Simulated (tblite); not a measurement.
## C$_{4}$H$_{9}$GeO: geometry relaxation (part 2 of 4)

C$_{4}$H$_{9}$GeO, multiplicity 2; GFN2-xTB geometry optimisation, gas phase (tblite 0.8.0). It belongs to a series of runs on one base structure; here: H removed from Ge.

Geometry of the input (Å):
```
C  2.2551  1.2672  -0.5143
C  2.1843  -0.0714  -0.4572
Ge 0.9493  -1.0832  -1.4527
O  -0.7490  -0.7657  -1.1375
C  -1.0467  -0.2069  0.1097
C  -2.5315  0.0253  0.3011
H  3.0098  1.7277  0.1122
H  1.5853  1.8471  -1.1438
H  2.8868  -0.6351  0.2090
H  1.3318  -2.5280  -1.7485
H  -0.5755  0.8012  0.0934
H  -0.6279  -0.7448  0.9683
H  -2.6363  0.9652  0.8991
H  -3.0295  0.1748  -0.6715
H  -3.0105  -0.7652  0.9049
```

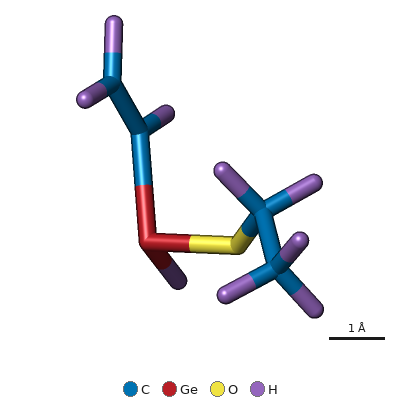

Figure 1. The geometry at step 59 of the log (stick view, seen at a tilt).

Trajectory as extended XYZ, continued:
```
15
Properties=species:S:1:pos:R:3:forces:R:3 step=33 energy=-519.17796
C     2.2798    1.2709   -0.5000    0.0720   0.0440  -0.0310
C     2.1493   -0.0294   -0.6531    0.0640  -0.0100  -0.0410
Ge    0.7695   -1.0072   -1.8045    0.0560   0.0840  -0.0170
O    -0.5101   -1.1191   -0.5495   -0.0890  -0.1990   0.0090
C    -0.9784   -0.1158    0.3021   -0.0330   0.0230  -0.0270
C    -2.4959    0.0152    0.2358    0.0580   0.0110  -0.0080
H     2.9406    1.7143    0.2376   -0.0110  -0.0640  -0.0360
H     1.7586    1.9850   -1.1226   -0.0410  -0.0650   0.0200
H     2.6971   -0.7385   -0.0439    0.0250   0.0520   0.0350
H     1.1657   -2.5664   -1.6806   -0.0560   0.0730   0.0350
H    -0.5055    0.8451    0.0630   -0.0280   0.0600   0.0620
H    -0.6814   -0.3851    1.3239    0.0000   0.0030   0.0340
H    -2.8247    0.7891    0.9237   -0.0190   0.0240   0.0040
H    -2.8071    0.2761   -0.7729    0.0040  -0.0110  -0.0060
H    -2.9619   -0.9259    0.5135   -0.0030  -0.0260  -0.0350
15
Properties=species:S:1:pos:R:3:forces:R:3 step=36 energy=-519.18249
C     2.2856    1.2723   -0.5045    0.0060  -0.0490  -0.0220
C     2.1568   -0.0282   -0.6580   -0.0040   0.0020  -0.0300
Ge    0.7702   -1.0001   -1.8046   -0.0080   0.0220   0.0300
O    -0.5158   -1.1334   -0.5468   -0.0110   0.0720   0.0490
C    -0.9773   -0.1172    0.3007   -0.0140  -0.0500   0.0360
C    -2.4938    0.0147    0.2346   -0.0160   0.0010  -0.0060
H     2.9398    1.7094    0.2385    0.0450   0.0050  -0.0070
H     1.7555    1.9809   -1.1227   -0.0260  -0.0050  -0.0100
H     2.6983   -0.7351   -0.0433    0.0610   0.0150   0.0370
H     1.1560   -2.5562   -1.6733   -0.0320   0.0550   0.0030
H    -0.5059    0.8498    0.0684   -0.0250  -0.0820   0.0060
H    -0.6828   -0.3848    1.3265   -0.0070   0.0110  -0.0430
H    -2.8252    0.7897    0.9221   -0.0030  -0.0170  -0.0160
H    -2.8058    0.2755   -0.7744    0.0140  -0.0110   0.0050
H    -2.9602   -0.9291    0.5092    0.0180   0.0300  -0.0330
15
Properties=species:S:1:pos:R:3:forces:R:3 step=39 energy=-519.18602
C     2.2907    1.2676   -0.5075    0.0160   0.0030  -0.0260
C     2.1597   -0.0329   -0.6543    0.0200  -0.0280   0.0310
Ge    0.7562   -0.9871   -1.7850   -0.0110   0.0000  -0.0180
O    -0.5144   -1.1472   -0.5141    0.0500   0.0370  -0.0160
C    -0.9816   -0.1185    0.3104   -0.0160   0.0050   0.0210
C    -2.4943    0.0139    0.2262   -0.0360  -0.0050   0.0150
H     2.9619    1.7095    0.2186    0.0060   0.0060  -0.0320
H     1.7426    1.9656   -1.1224    0.0050   0.0350   0.0110
H     2.7121   -0.7342   -0.0417    0.0470   0.0020   0.0020
H     1.1561   -2.5340   -1.6950   -0.0360   0.0090   0.0150
H    -0.5095    0.8443    0.0696    0.0170  -0.0330  -0.0150
H    -0.6992   -0.3658    1.3417    0.0120  -0.0300   0.0330
H    -2.8290    0.7788    0.9213   -0.0530   0.0140   0.0000
H    -2.8019    0.2831   -0.7813    0.0300   0.0030  -0.0150
H    -2.9537   -0.9350    0.4860   -0.0520  -0.0190  -0.0050
15
Properties=species:S:1:pos:R:3:forces:R:3 step=42 energy=-519.18856
C     2.2973    1.2641   -0.5149   -0.0010   0.0370   0.0150
C     2.1655   -0.0378   -0.6512    0.0270   0.0260   0.0050
Ge    0.7487   -0.9779   -1.7801    0.0270   0.0060   0.0170
O    -0.5067   -1.1484   -0.4975   -0.0180  -0.0370  -0.0220
C    -0.9865   -0.1209    0.3203    0.0160   0.0150   0.0000
C    -2.4996    0.0125    0.2243    0.0210  -0.0200  -0.0060
H     2.9744    1.7101    0.2038    0.0060   0.0010  -0.0400
H     1.7373    1.9636   -1.1200    0.0340  -0.0190   0.0130
H     2.7293   -0.7324   -0.0396    0.0100   0.0060  -0.0390
H     1.1455   -2.5197   -1.6999   -0.0330  -0.0340   0.0050
H    -0.5095    0.8345    0.0697    0.0040   0.0670   0.0290
H    -0.7054   -0.3611    1.3536   -0.0140  -0.0330   0.0350
H    -2.8421    0.7749    0.9196   -0.0380  -0.0210  -0.0210
H    -2.7930    0.2865   -0.7866    0.0150   0.0050   0.0010
H    -2.9596   -0.9400    0.4711   -0.0560   0.0020   0.0080
15
Properties=species:S:1:pos:R:3:forces:R:3 step=46 energy=-519.19194
C     2.3075    1.2656   -0.5197    0.0210  -0.0180   0.0140
C     2.1811   -0.0378   -0.6441   -0.0150   0.0130  -0.0310
Ge    0.7536   -0.9649   -1.7712    0.0020  -0.0420   0.0240
O    -0.5096   -1.1478   -0.4976   -0.0050   0.0640   0.0280
C    -0.9897   -0.1244    0.3288   -0.0320  -0.0230   0.0180
C    -2.5042    0.0071    0.2227   -0.0280   0.0180  -0.0110
H     2.9961    1.7186    0.1786    0.0630   0.0470   0.0390
H     1.7345    1.9564   -1.1180   -0.0160   0.0310  -0.0360
H     2.7601   -0.7269   -0.0422    0.0120  -0.0060  -0.0310
H     1.1198   -2.5114   -1.6959   -0.0040  -0.0440  -0.0140
H    -0.5106    0.8357    0.0840   -0.0530  -0.0420   0.0790
H    -0.7150   -0.3773    1.3632   -0.0170   0.0090  -0.0420
H    -2.8631    0.7696    0.9099    0.0240  -0.0040   0.0050
H    -2.7838    0.2861   -0.7906    0.0030  -0.0190  -0.0200
H    -2.9811   -0.9404    0.4645    0.0460   0.0180  -0.0220
15
Properties=species:S:1:pos:R:3:forces:R:3 step=49 energy=-519.19574
C     2.3213    1.2689   -0.5220    0.0640   0.0480  -0.0630
C     2.1933   -0.0349   -0.6434    0.0490   0.0010   0.0170
Ge    0.7487   -0.9578   -1.7468   -0.0620  -0.0350  -0.0310
O    -0.5032   -1.1487   -0.4635    0.0330  -0.0030  -0.0190
C    -0.9998   -0.1272    0.3522   -0.0470   0.0100  -0.0080
C    -2.5111    0.0016    0.2126   -0.0430   0.0180   0.0000
H     3.0371    1.7309    0.1472   -0.0280  -0.0140  -0.0040
H     1.7342    1.9529   -1.1186    0.0080   0.0120   0.0440
H     2.7941   -0.7243   -0.0632   -0.0030   0.0020  -0.0140
H     1.0936   -2.5112   -1.7130    0.0150  -0.0260   0.0200
H    -0.5230    0.8338    0.1126   -0.0180   0.0040   0.0660
H    -0.7381   -0.3734    1.3891   -0.0330  -0.0230   0.0260
H    -2.8914    0.7504    0.9006    0.0250   0.0770   0.0210
H    -2.7620    0.2911   -0.8047   -0.0210  -0.0070  -0.0270
H    -2.9980   -0.9441    0.4331    0.0610  -0.0640  -0.0280
15
Properties=species:S:1:pos:R:3:forces:R:3 step=52 energy=-519.20067
C     2.3491    1.2784   -0.5346   -0.0010  -0.0130  -0.0390
C     2.2165   -0.0264   -0.6482    0.0140  -0.0060  -0.0450
Ge    0.7427   -0.9556   -1.7338   -0.0100   0.0330   0.0010
O    -0.4977   -1.1422   -0.4433   -0.0110   0.0200   0.0010
C    -1.0170   -0.1330    0.3742    0.0340   0.0280   0.0240
C    -2.5250   -0.0019    0.2033    0.0410  -0.0240  -0.0090
H     3.0733    1.7462    0.1234   -0.0380  -0.0430  -0.0460
H     1.7403    1.9573   -1.1162    0.0340   0.0120   0.0550
H     2.8335   -0.7198   -0.0907   -0.0040   0.0140   0.0090
H     1.0535   -2.5194   -1.7069    0.0430  -0.0050   0.0300
H    -0.5407    0.8332    0.1645    0.0300   0.0450  -0.0110
H    -0.7664   -0.3882    1.4112   -0.0910  -0.0630   0.0490
H    -2.9149    0.7461    0.8899    0.0060  -0.0030  -0.0550
H    -2.7437    0.2879   -0.8226   -0.0560   0.0210   0.0330
H    -3.0078   -0.9547    0.4023    0.0090  -0.0170   0.0010
15
Properties=species:S:1:pos:R:3:forces:R:3 step=56 energy=-519.20675
C     2.3851    1.2830   -0.5606   -0.0490  -0.0370   0.0320
C     2.2504   -0.0216   -0.6693   -0.0490  -0.0290  -0.0330
Ge    0.7270   -0.9407   -1.7086    0.0320  -0.0180  -0.0050
O    -0.4855   -1.1338   -0.3962    0.0420   0.0380   0.0350
C    -1.0329   -0.1341    0.4147   -0.0310  -0.0210  -0.0110
C    -2.5341   -0.0123    0.1847   -0.0190   0.0190  -0.0040
H     3.1215    1.7543    0.0760    0.0700  -0.0320   0.0140
H     1.7511    1.9663   -1.1030   -0.0300   0.0380  -0.0570
H     2.8851   -0.7125   -0.1288   -0.0020   0.0030  -0.0230
H     1.0106   -2.5166   -1.6975    0.0570   0.0470   0.0250
H    -0.5537    0.8379    0.2293    0.0230  -0.0370   0.0620
H    -0.8354   -0.4116    1.4609   -0.0360   0.0160  -0.0730
H    -2.9494    0.7303    0.8615   -0.0430  -0.0390   0.0040
H    -2.7298    0.2935   -0.8416    0.0200  -0.0060   0.0050
H    -3.0145   -0.9742    0.3510    0.0160   0.0560   0.0280
15
Properties=species:S:1:pos:R:3:forces:R:3 step=59 energy=-519.21141
C     2.4048    1.2846   -0.5789    0.0010   0.0580  -0.0120
C     2.2650   -0.0189   -0.7011    0.0060   0.0430   0.0470
Ge    0.7084   -0.9339   -1.6796   -0.0300  -0.0060  -0.0390
O    -0.4570   -1.1278   -0.3239    0.0300  -0.0520  -0.0240
C    -1.0506   -0.1337    0.4572    0.0020   0.0200  -0.0370
C    -2.5399   -0.0198    0.1631   -0.0230   0.0200  -0.0010
H     3.1702    1.7437    0.0371   -0.0040  -0.0710  -0.0280
H     1.7664    1.9861   -1.0987   -0.0060  -0.0590   0.0020
H     2.9204   -0.7069   -0.1806   -0.0270  -0.0180  -0.0390
H     0.9879   -2.5098   -1.6964    0.0650   0.0530   0.0560
H    -0.5651    0.8376    0.2942    0.0180   0.0210   0.0670
H    -0.9068   -0.4095    1.5099    0.0130  -0.0180  -0.0070
H    -2.9906    0.6998    0.8387   -0.0650   0.0320   0.0330
H    -2.7024    0.3035   -0.8620    0.0400   0.0130  -0.0450
H    -3.0152   -0.9870    0.2934   -0.0210  -0.0340   0.0280
15
Properties=species:S:1:pos:R:3:forces:R:3 step=62 energy=-519.21607
C     2.4192    1.2893   -0.5944    0.0310  -0.0110  -0.0210
C     2.2759   -0.0131   -0.7209   -0.0350   0.0060   0.0010
Ge    0.7021   -0.9300   -1.6733   -0.0100   0.0410   0.0050
O    -0.4415   -1.1145   -0.2992   -0.0520   0.0070  -0.0270
C    -1.0648   -0.1335    0.4763    0.0200   0.0060   0.0550
C    -2.5488   -0.0200    0.1506    0.0050   0.0010  -0.0020
H     3.2055    1.7264    0.0082    0.0010   0.0280  -0.0090
H     1.7748    1.9959   -1.0975   -0.0070  -0.0330   0.0170
H     2.9457   -0.7008   -0.2194   -0.0370  -0.0350  -0.0360
H     0.9875   -2.4997   -1.6662    0.0670   0.0170   0.0420
H    -0.5691    0.8408    0.3648   -0.0250  -0.0070  -0.0160
H    -0.9615   -0.4359    1.5247    0.0590  -0.0370   0.0680
H    -3.0242    0.6908    0.8214    0.0030   0.0160  -0.0110
H    -2.6891    0.3053   -0.8770    0.0130   0.0090  -0.0400
H    -3.0161   -0.9930    0.2740   -0.0320  -0.0080  -0.0280
15
Properties=species:S:1:pos:R:3:forces:R:3 step=65 energy=-519.21927
C     2.4229    1.2891   -0.5981   -0.0090  -0.0550   0.0090
C     2.2721   -0.0119   -0.7197   -0.0370  -0.0390  -0.0360
Ge    0.7036   -0.9245   -1.6781   -0.0040   0.0090   0.0200
O    -0.4480   -1.1086   -0.3116   -0.0410   0.0230   0.0040
C    -1.0651   -0.1338    0.4780   -0.0380  -0.0310   0.0240
C    -2.5507   -0.0171    0.1509   -0.0030  -0.0040   0.0120
H     3.2091    1.7241    0.0020    0.0490   0.0700   0.0170
H     1.7700    1.9884   -1.0956   -0.0180   0.0500  -0.0170
H     2.9394   -0.7063   -0.2258   -0.0100  -0.0360  -0.0170
H     1.0088   -2.4899   -1.6468    0.0460   0.0130   0.0190
H    -0.5673    0.8405    0.3762   -0.0300  -0.0190  -0.0080
H    -0.9601   -0.4532    1.5227    0.0410  -0.0010   0.0230
H    -3.0295    0.6966    0.8181    0.0370  -0.0020  -0.0250
H    -2.6907    0.3053   -0.8800    0.0300  -0.0210   0.0310
H    -3.0190   -0.9907    0.2804   -0.0130   0.0420  -0.0550
15
Properties=species:S:1:pos:R:3:forces:R:3 step=69 energy=-519.22653
C     2.4638    1.2927   -0.6342    0.0100   0.0330   0.0110
C     2.2838   -0.0033   -0.7712    0.0250   0.0160   0.0110
Ge    0.6633   -0.9047   -1.6342   -0.0060  -0.0100   0.0070
O    -0.4298   -1.0912   -0.2201    0.0000  -0.0330   0.0290
C    -1.1029   -0.1417    0.5534    0.0320  -0.0190   0.0080
C    -2.5610   -0.0249    0.1228    0.0070  -0.0150   0.0030
H     3.2927    1.7111   -0.0734   -0.0430  -0.0030  -0.0600
H     1.7922    2.0112   -1.0829    0.0270  -0.0030   0.0420
H     2.9720   -0.7197   -0.3392   -0.0210  -0.0030  -0.0020
H     1.0297   -2.4565   -1.5937   -0.0070   0.0060   0.0130
H    -0.6046    0.8365    0.5092   -0.0330   0.0090  -0.0430
H    -1.0522   -0.4819    1.5977   -0.0300  -0.0340  -0.0510
H    -3.0952    0.6663    0.7686    0.0110   0.0310  -0.0060
H    -2.6236    0.3160   -0.9090    0.0440   0.0590   0.0110
H    -3.0327   -1.0017    0.1785   -0.0160  -0.0340   0.0280
15
Properties=species:S:1:pos:R:3:forces:R:3 step=72 energy=-519.22825
C     2.4723    1.2941   -0.6396    0.0150  -0.0030  -0.0110
C     2.2914   -0.0019   -0.7745   -0.0350   0.0010   0.0000
Ge    0.6542   -0.8990   -1.6204    0.0380   0.0060   0.0000
O    -0.4282   -1.0949   -0.2007    0.0150  -0.0230   0.0140
C    -1.1092   -0.1464    0.5653   -0.0270  -0.0130   0.0040
C    -2.5629   -0.0292    0.1194   -0.0040   0.0200  -0.0220
H     3.3103    1.7164   -0.0997    0.0170   0.0000  -0.0040
H     1.7946    2.0129   -1.0753   -0.0140   0.0090   0.0140
H     2.9814   -0.7251   -0.3563   -0.0160   0.0320  -0.0070
H     1.0298   -2.4454   -1.5863   -0.0100  -0.0200   0.0080
H    -0.6157    0.8351    0.5258   -0.0210  -0.0280  -0.0240
H    -1.0729   -0.4912    1.6064   -0.0030  -0.0250   0.0160
H    -3.1049    0.6641    0.7569    0.0150  -0.0030   0.0220
H    -2.6051    0.3243   -0.9084    0.0140   0.0290  -0.0390
H    -3.0396   -1.0058    0.1601    0.0160   0.0170   0.0290
15
Properties=species:S:1:pos:R:3:forces:R:3 step=75 energy=-519.22975
C     2.4915    1.2979   -0.6552   -0.0080   0.0330  -0.0030
C     2.2984    0.0037   -0.7882    0.0100   0.0020   0.0240
Ge    0.6462   -0.8916   -1.5966   -0.0130  -0.0230  -0.0060
O    -0.4191   -1.0941   -0.1626   -0.0030  -0.0060  -0.0050
C    -1.1274   -0.1547    0.5908    0.0220  -0.0030  -0.0010
C    -2.5675   -0.0315    0.1051    0.0280   0.0130   0.0030
H     3.3471    1.7163   -0.1399    0.0090  -0.0160  -0.0110
H     1.8014    2.0214   -1.0631   -0.0100   0.0120   0.0060
H     3.0009   -0.7212   -0.3950   -0.0090   0.0140  -0.0050
H     1.0237   -2.4385   -1.5705   -0.0050  -0.0050   0.0110
H    -0.6378    0.8295    0.5696    0.0010  -0.0380   0.0110
H    -1.1184   -0.5121    1.6289   -0.0050   0.0070  -0.0060
H    -3.1239    0.6543    0.7389    0.0110   0.0030  -0.0010
H    -2.5764    0.3373   -0.9197   -0.0200  -0.0190   0.0110
H    -3.0430   -1.0090    0.1299   -0.0070   0.0250  -0.0280
15
Properties=species:S:1:pos:R:3:forces:R:3 step=78 energy=-519.23040
C     2.5078    1.3041   -0.6696   -0.0090   0.0020   0.0060
C     2.3062    0.0108   -0.8017   -0.0110   0.0130   0.0020
Ge    0.6378   -0.8882   -1.5795    0.0010  -0.0070   0.0070
O    -0.4133   -1.0884   -0.1354    0.0000  -0.0150  -0.0020
C    -1.1424   -0.1623    0.6133    0.0070  -0.0150   0.0050
C    -2.5693   -0.0322    0.0947   -0.0070  -0.0050   0.0000
H     3.3801    1.7130   -0.1749    0.0010  -0.0020  -0.0160
H     1.8097    2.0330   -1.0532   -0.0060   0.0080   0.0080
H     3.0188   -0.7171   -0.4340   -0.0030   0.0070   0.0040
H     1.0203   -2.4337   -1.5456   -0.0030  -0.0060   0.0070
H    -0.6568    0.8220    0.6212    0.0390   0.0050   0.0010
H    -1.1612   -0.5354    1.6453    0.0060  -0.0060   0.0080
H    -3.1403    0.6489    0.7201    0.0110   0.0110   0.0010
H    -2.5544    0.3418   -0.9274   -0.0110   0.0100  -0.0130
H    -3.0473   -1.0082    0.0991   -0.0160   0.0010  -0.0180
15
Properties=species:S:1:pos:R:3:forces:R:3 step=82 energy=-519.23142
C     2.5071    1.3099   -0.6718   -0.0080  -0.0270  -0.0060
C     2.2983    0.0172   -0.7942   -0.0210  -0.0020  -0.0350
Ge    0.6346   -0.8915   -1.5682   -0.0060  -0.0090   0.0010
O    -0.4128   -1.1019   -0.1238   -0.0190  -0.0220  -0.0050
C    -1.1432   -0.1724    0.6184   -0.0160   0.0270  -0.0240
C    -2.5664   -0.0301    0.0899   -0.0140   0.0140  -0.0170
H     3.3946    1.7129   -0.2024    0.0130   0.0300   0.0180
H     1.8030    2.0397   -1.0404   -0.0140   0.0290  -0.0030
H     3.0168   -0.7116   -0.4427    0.0230  -0.0070   0.0190
H     1.0260   -2.4342   -1.5380    0.0040  -0.0060   0.0050
H    -0.6517    0.8102    0.6272    0.0240  -0.0200   0.0180
H    -1.1725   -0.5445    1.6501    0.0050  -0.0050   0.0120
H    -3.1341    0.6528    0.7163    0.0010   0.0030   0.0120
H    -2.5486    0.3520   -0.9296    0.0280   0.0070  -0.0050
H    -3.0554   -1.0005    0.0816   -0.0010  -0.0110   0.0090
```

The GFN2-xTB geometry optimisation behind this (15 atoms in its input) took 1.5 s of wall time on one thread of Arm Neoverse N1, with a peak memory of 0.18 GiB. The host was shared with other jobs, which can slow a run.
